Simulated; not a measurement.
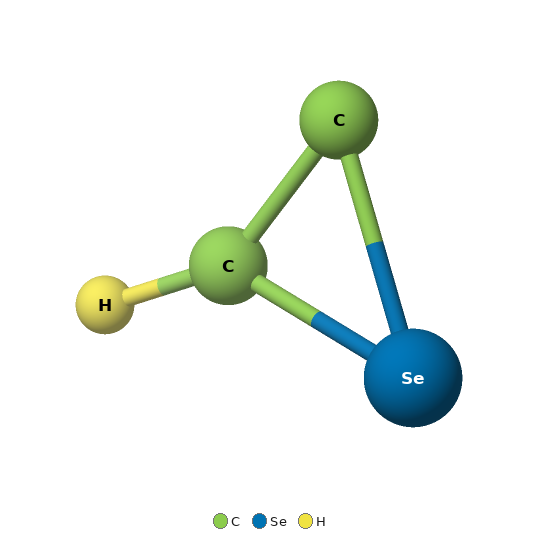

Charge +1, singlet. Computed geometry: PBE0-D4/def2-TZVP optimisation. No frequency run is at hand to confirm it as a minimum. Properties computed with RKS PBE0-D4/def2-TZVPP.

Computed properties:

The species is C2HSe(+) (`[C+]1=C[Se]1`).
- HOMO energy (Kohn–Sham orbital): −14.39 eV
- LUMO energy (Kohn–Sham orbital): −11.38 eV
- HOMO–LUMO gap: 3.01 eV

Time and hardware: the PBE0-D4/def2-TZVPP run behind this (4 atoms in its input) needed 1.3 s of wall time on 2 threads of Arm Neoverse V2. The host was shared, and the program was a development build.
